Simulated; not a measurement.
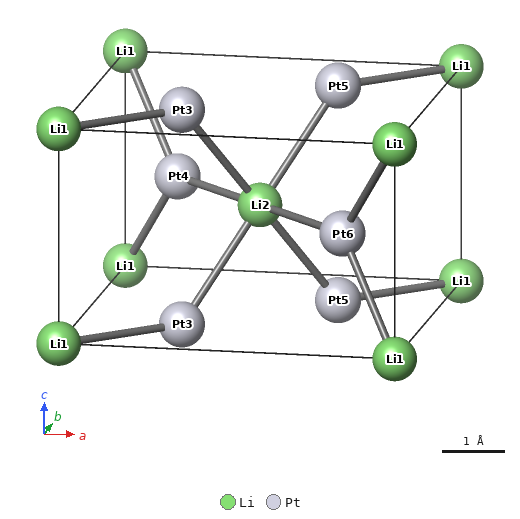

*The structure as given in the input (ball-and-stick view of the cell of the calculation, seen slightly off an axis; atoms are numbered from 1 in the order of the input).*

Near neighbours in the crystal (not all of them lie inside the picture): Li has 6 Pt at 2.37 to 2.42 Å; Pt has 3 Li at 2.37 to 2.42 Å.

Single-point calculation, with input and output: LiPt₂

The run: single-point calculation of LiPt₂ (P4₂/mnm, 6 atoms in the cell). Method and program: DFT PBE, scalar-relativistic, plane waves, PAW, no spin polarisation.

The structure was made by swapping elements on the sites of another compound; it need not be a known phase. It belongs to a series of runs on one base structure; here: rutile type (P4_2/mnm, No. 136). Figures and captions count atoms from 1; the log counts them from 0 in places.

## Input file
```yaml
crystal:
  lattice:
    - [5.6024615437, 0.0, 0.0]
    - [0.0, 5.6024615437, 0.0]
    - [0.0, 0.0, 3.6085510901]
  atoms:
    - { symbol: Li, position: [0.0, 0.0, 0.0] }
    - { symbol: Li, position: [0.5, 0.5, 0.5] }
    - { symbol: Pt, position: [0.306, 0.306, 0.0] }
    - { symbol: Pt, position: [0.194, 0.806, 0.5] }
    - { symbol: Pt, position: [0.694, 0.694, 0.0] }
    - { symbol: Pt, position: [0.806, 0.194, 0.5] }
basis:
  ecutwfc: 420
kpoints:
  mp_grid: { grid: [4, 4, 6] }
hamiltonian:
  xc: pbe
scf:
  occupations: { method: gaussian, width: 0.1 }
  lower_state_search: "off"
output:
  forces: true
  stress: true
  eigenvalues: true
```

Run as:
```bash
dft run input.yaml --threads 1 --pin off --max-ram 2560MiB --backend cpu --events-out ev --progress --plain --runs-dir out
```

## What the program printed
```
Engine: dft, aarch64-unknown-linux-gnu
Pseudopotentials: kind: paw
Pseudopotential: Li, paw, valence charge 3, recommended cutoff 420 eV (normal), Li.paw
Pseudopotential: Pt, paw, valence charge 18, recommended cutoff 420 eV (normal), Pt.paw
Functional definition: PBE
  parameter kappa = 0.804
  parameter beta = 0.06672455060314922
  exchange = pbe_x(kappa = kappa, mu = beta*pi^2/3)
  correlation = pbe_c(beta = beta)
Crystal: 6 atoms, lattice volume = 113.264 Å³
Basis set: ecut = 420 eV, 2217 PW (Γ), exchange–correlation on 80×80×50 points (8 copies of the dense FFT grid, shifted against one another)
Bands: 47, of which v1, the nominal top of the filled ones, is band 39 counted from 1 (38 counted from 0)
Symmetry: 16 space group operations
Space group: P42/mnm (ITA 136), of the structure as read, at distance tolerance 4.8e-5 Å
k-points: 24 of 96
Non-local potential: Li, projectors of the file, l = 0: 3, l = 1: 2, l = 2: 1
Non-local potential: Pt, projectors of the file, l = 0: 3, l = 1: 2, l = 2: 2, l = 3: 1
PAW form: soft (Blöchl's): semilocal exchange-correlation on the pseudo side does not see the compensation charge
PAW one-centre angular grid: Li, 110 points (default); XC on 64 Gauss nodes
PAW one-centre angular grid: Pt, 590 points (default); XC on 64 Gauss nodes
Initial density: superposition of atomic densities (neutral atoms: chi_scale 0, normalization atom), corrected by the library's trained network
Initial wavefunctions: pseudopotential atomic-orbital guess
Functional: x = pbe(κ = 0.804, μ = 0.2195149727645171), c = pbe(β = 0.06672455060314922)
SCF iter   1: F=—  HF=-50496.486946 eV  |F-HF|=—  |Δ(HF+E_count)|=         —  Δρ=2.96e-3  dr2=7.16e-3  ethr=1.77e-3  ⟨swp⟩=5.8  Hψ=3552  notcnv=0  defer=12
preconditioner: auto → Kerker (q_TF=auto, 2.564 Å⁻¹)  [metal: Δε(μ)=0.019 eV  Ē_g=5.430 eV  σ=0.100 eV  W_gap=0.11  n_scr=38 (ndim 8)  ℏωp=22.6 eV  f_vac=0.000  D(μ)=7.77/eV (n_scr^D=72)]
SCF iter   2: F=—  HF=-50496.489452 eV  |F-HF|=—  |Δ(HF+E_count)|=   2.51e-3  Δρ=1.56e-3  dr2=2.27e-3  ethr=9.19e-6  ⟨swp⟩=2.0  Hψ=1808  notcnv=0  defer=13
SCF iter   3: F=—  HF=-50496.489437 eV  |F-HF|=—  |Δ(HF+E_count)|=   1.47e-5  Δρ=3.15e-4  dr2=2.51e-4  ethr=2.91e-6  ⟨swp⟩=2.0  Hψ=1508  notcnv=0  defer=13
SCF iter   4: F=—  HF=-50496.489401 eV  |F-HF|=—  |Δ(HF+E_count)|=   3.59e-5  Δρ=1.26e-4  dr2=4.21e-5  ethr=3.22e-7  ⟨swp⟩=2.4  Hψ=1436  notcnv=0  defer=13
SCF iter   5: F=—  HF=-50496.489415 eV  |F-HF|=—  |Δ(HF+E_count)|=   1.39e-5  Δρ=4.51e-5  dr2=4.06e-6  ethr=5.40e-8  ⟨swp⟩=2.2  Hψ=1505  notcnv=0  defer=13
SCF iter   6: F=—  HF=-50496.489415 eV  |F-HF|=—  |Δ(HF+E_count)|=   1.47e-8  Δρ=1.30e-5  dr2=2.50e-7  ethr=5.20e-9  ⟨swp⟩=2.1  Hψ=1494  notcnv=0  defer=13
SCF iter   7: F=-50496.489415 eV  HF=-50496.489415 eV  |F-HF|=5.41e-9  |Δ(HF+E_count)|=   8.27e-8  Δρ=3.10e-6  dr2=9.52e-9  ethr=1.28e-10  ⟨swp⟩=8.0  Hψ=4200  notcnv=0
SCF 1 converged in 7 iterations: F = -50496.489415 eV  dr2 = 9.52e-9
  greatest PAW one-centre occupation: 1.000 electrons in one spin orbital (limit 2), on the Li atom at site 1 (counted from 0), in its partial waves of l = 0
SCF converged after 7 iterations
Free energy (F): -50496.489415 eV
Harris-Foulkes:  -50496.489415 eV  (|F-HF|=5.41e-9)
Internal energy: -50496.450761 eV  (E = F + TS)
E sigma→0 (E₀):  -50496.470088 eV
Entropy (-TS):   -0.038654 eV (-6.442 meV/atom)
Fermi energy:    10.580125 eV
--- Per-component energies (eV) ---
  E_band       = -1411.869165
  E_kinetic    = 2589.054379
  E_local      = -9010.668371  (includes V_loc(G=0)·N_el)
  E_nonlocal   = 743.842403
  E_hartree    = 3336.010101
  E_xc         = -1057.285761
  E_vxc        = -1223.065296  (∫ρ·V_xc dr)
  E_paw        = -37861.265154  (= ΣΔE_a)
  E_vpaw       = -1183.052905  (= ΣTr[D̂ρ^β])
  E_aug_tail   = 0.000873  (compensation charges beyond the density's cutoff)
  E_ewald      = -9236.139231
  E_smearing   = -0.038654  (= −TS)
  E_closure    = 0.000000  (closes the sum)
  Σ components = -50496.489415   (vs F -50496.489415, Δ=0.00e0)
--- Forces (eV/Å), atoms counted from 1 ---
  atom   1  Li     0.00000000    -0.00000000     0.00000000
  atom   2  Li     0.00000000    -0.00000000     0.00000000
  atom   3  Pt    -0.28415994    -0.28415994     0.00000000
  atom   4  Pt     0.28415994    -0.28415994     0.00000000
  atom   5  Pt     0.28415994     0.28415994     0.00000000
  atom   6  Pt    -0.28415994     0.28415994     0.00000000
  max |Σ_I F_I| component: 5.55e-17 eV/Å
--- Stress (GPa, compression-positive) ---
      -12.753984       0.000000       0.000000
        0.000000     -12.753984       0.000000
        0.000000       0.000000      -8.546501
  P = ⅓ Tr σ = -11.3515 GPa (-113.515 kbar)
--- Band table (eV; the first three rows and the last of 24) ---
  k-point 0: bands = ["-86.1066", "-86.1050", "-86.1047", "-86.1047", "-40.4836", "-40.4474", "-40.4254", "-40.4254", "-40.3376", "-40.3240", "-40.3240", "-40.3214", "-40.3175", "-40.3068", "-40.3068", "-40.2918", "-33.3347", "-33.3243", "5.1705", "7.1887", "7.1887", "7.9508", "8.0346", "8.1217", "9.0478", "9.1502", "9.1502", "9.1737", "9.1737", "9.2302", "9.2585", "9.5206", "9.8252", "9.8252", "9.8378", "9.9989", "10.4860", "10.4860", "10.6182", "11.1596", "12.3016", "12.3016", "12.8490", "15.9138", "15.9138", "16.1290", "16.4438"]
  k-point 1: bands = ["-86.1065", "-86.1051", "-86.1046", "-86.1046", "-40.4806", "-40.4491", "-40.4249", "-40.4249", "-40.3392", "-40.3265", "-40.3265", "-40.3219", "-40.3193", "-40.3069", "-40.3069", "-40.2936", "-33.3334", "-33.3244", "5.4766", "7.4899", "7.4899", "8.0373", "8.1055", "8.2431", "8.8840", "8.9923", "8.9923", "9.0845", "9.2436", "9.2436", "9.4199", "9.4884", "9.5808", "9.6778", "9.8463", "9.8463", "10.4186", "10.4186", "10.6103", "11.5144", "12.3014", "12.3014", "13.5636", "14.8763", "16.4883", "16.4883", "17.3070"]
  k-point 2: bands = ["-86.1061", "-86.1053", "-86.1046", "-86.1046", "-40.4728", "-40.4546", "-40.4238", "-40.4238", "-40.3416", "-40.3317", "-40.3314", "-40.3314", "-40.3135", "-40.3072", "-40.3072", "-40.2987", "-33.3304", "-33.3252", "6.2947", "8.0568", "8.0963", "8.1205", "8.1205", "8.6196", "8.6513", "8.7161", "8.7251", "8.7251", "9.0245", "9.3068", "9.3201", "9.3201", "9.7307", "10.0027", "10.0027", "10.0668", "10.3925", "10.3925", "10.4133", "11.3733", "12.3963", "12.3963", "14.3485", "15.1916", "16.7720", "16.7720", "17.3040"]
  k-point 23: bands = ["-86.1057", "-86.1057", "-86.1046", "-86.1046", "-40.4650", "-40.4650", "-40.4232", "-40.4232", "-40.3403", "-40.3403", "-40.3376", "-40.3376", "-40.3045", "-40.3045", "-40.3025", "-40.3025", "-33.3272", "-33.3272", "7.0239", "7.0239", "7.7799", "7.7799", "8.2394", "8.2394", "8.6990", "8.6990", "9.2321", "9.2321", "9.6474", "9.6474", "10.1122", "10.1122", "10.2335", "10.2335", "10.3149", "10.3149", "10.6726", "10.6726", "11.1071", "11.1071", "11.9031", "11.9031", "13.1239", "13.1239", "13.2595", "13.2595", "20.6037"]
```

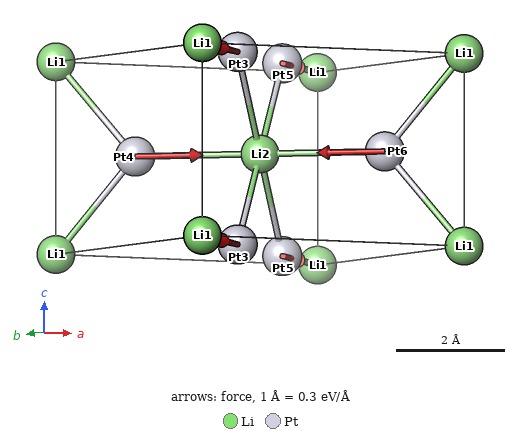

*Forces on the atoms as red arrows (ball-and-stick view of the cell of the calculation, seen at an oblique angle; atoms are numbered from 1 in the order of the input).*

The largest act on all 4 Pt atoms (0.40 eV/Å). The geometry is not a stationary point of this energy.

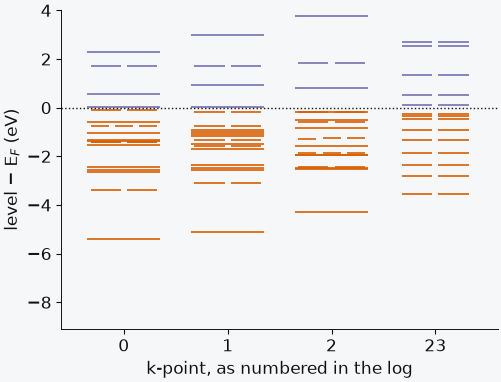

*Kohn–Sham levels near the Fermi level (dotted) at the few k-points that the log prints; levels within 0.02 eV of each other stand side by side.*

The system is metallic on the full mesh.

## Key numbers

- outcome: converged
- space group (tolerance 0.01 Å): P4₂/mnm (136)
- electrons treated: 78
- free energy: −50496.4894 eV
- Fermi energy: 10.580 eV
- gap on the k-point mesh: none (metallic)
- pressure: −11.35 GPa
- largest force (length of the vector): 0.402 eV/Å
- hardware: 1 thread of Arm Neoverse V1, 24 GiB of memory available, shared host
- wall time: 6.3 s
- peak memory: 0.39 GiB

Spin–orbit coupling is left out, which matters for Pt. The cell is under a tension of 11.4 GPa at this level, so it is not at its equilibrium volume.
